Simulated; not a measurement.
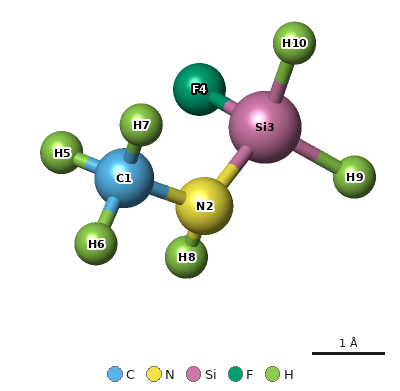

CH6FNSi (coarse preliminary run), before the relaxation. Style: ball-and-stick. Shown from a free direction.

The start comes from a force field.

The calculation used RKS PBE-D4/def2-SVP.

Input file:
```yaml
crystal:
  periodic: [false, false, false]
  atoms:
    - {symbol: C, position_ang: [-0.781700, 0.844500, -0.662400]}
    - {symbol: N, position_ang: [-0.452400, 0.098500, 0.485800]}
    - {symbol: Si, position_ang: [0.990900, -0.740100, 0.599100]}
    - {symbol: F, position_ang: [1.016200, -1.919200, -0.459000]}
    - {symbol: H, position_ang: [-0.916400, 0.262200, -1.590900]}
    - {symbol: H, position_ang: [-1.803000, 1.375000, -0.496100]}
    - {symbol: H, position_ang: [-0.084300, 1.695200, -0.864300]}
    - {symbol: H, position_ang: [-1.143800, -0.562100, 0.660000]}
    - {symbol: H, position_ang: [1.118900, -1.283200, 2.021100]}
    - {symbol: H, position_ang: [2.138700, 0.178100, 0.309800]}
basis:
  gaussian: {orbitals: def2-SVP}
hamiltonian: {xc: pbe, dispersion: d4}
relax: {f_tol: 0.03, max_steps: 200}
```

### Where does the relaxation end?

The largest move after the best rigid fit is that of F4, 0.45 Å. Largest moves by element: F 0.45 Å, H 0.42 Å, N 0.23 Å, C 0.09 Å, Si 0.06 Å. Some distances before and after: Si3–F4 1.584 → 1.648 Å, N2–H8 0.972 → 1.023 Å, C1–H6 1.163 → 1.112 Å, N2–Si3 1.673 → 1.721 Å. Bond angles that change, for instance: Si3–N2–H8 105.1° → 117.8°, H9–Si3–H10 109.5° → 114.8°, N2–Si3–F4 110.0° → 114.9°. The energy falls by 0.492 eV in 7 geometry steps. Largest force component: 2.4 eV/Å at the start, 0.015 eV/Å at the end.

History of the run:

```json
{"step": "0", "E − E(0), eV": "0.0000", "largest force component, eV/Å": "2.3760"}
{"step": "1", "E − E(0), eV": "-0.3516", "largest force component, eV/Å": "0.9962"}
{"step": "2", "E − E(0), eV": "-0.4507", "largest force component, eV/Å": "0.6616"}
{"step": "3", "E − E(0), eV": "-0.4716", "largest force component, eV/Å": "0.5144"}
{"step": "4", "E − E(0), eV": "-0.4776", "largest force component, eV/Å": "0.2992"}
{"step": "5", "E − E(0), eV": "-0.4918", "largest force component, eV/Å": "0.0454"}
{"step": "6", "E − E(0), eV": "-0.4923", "largest force component, eV/Å": "0.0352"}
{"step": "7", "E − E(0), eV": "-0.4925", "largest force component, eV/Å": "0.0149"}
```

Final geometry:

```xyz
10

C    -0.8616    0.8685   -0.7065
N    -0.5138   -0.0755    0.3431
Si    1.0456   -0.7511    0.6159
F     1.4654   -1.9640   -0.4178
H    -1.3175    0.3915   -1.6049
H    -1.5693    1.6446   -0.3412
H     0.0512    1.3993   -1.0483
H    -1.3179   -0.5450    0.7671
H     1.0392   -1.3503    1.9891
H     2.0619    0.3309    0.4066
```

After the run, drawn alike:

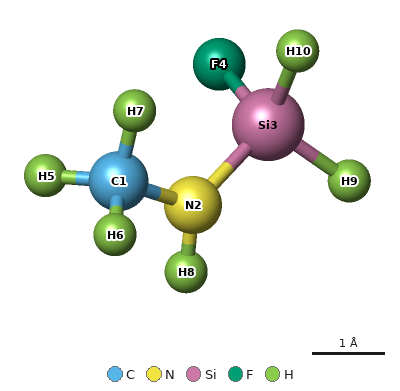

Run time: a run of the calculation behind this (10 atoms in its input) took 29 s of wall time on 2 threads of AMD EPYC 7R13. The command was `dft run in.yaml --threads 2 --pin off --events-out ev --progress --plain --max-ram 32768MiB --backend cpu`. The host was shared, so the time is rough. The program was a development build.
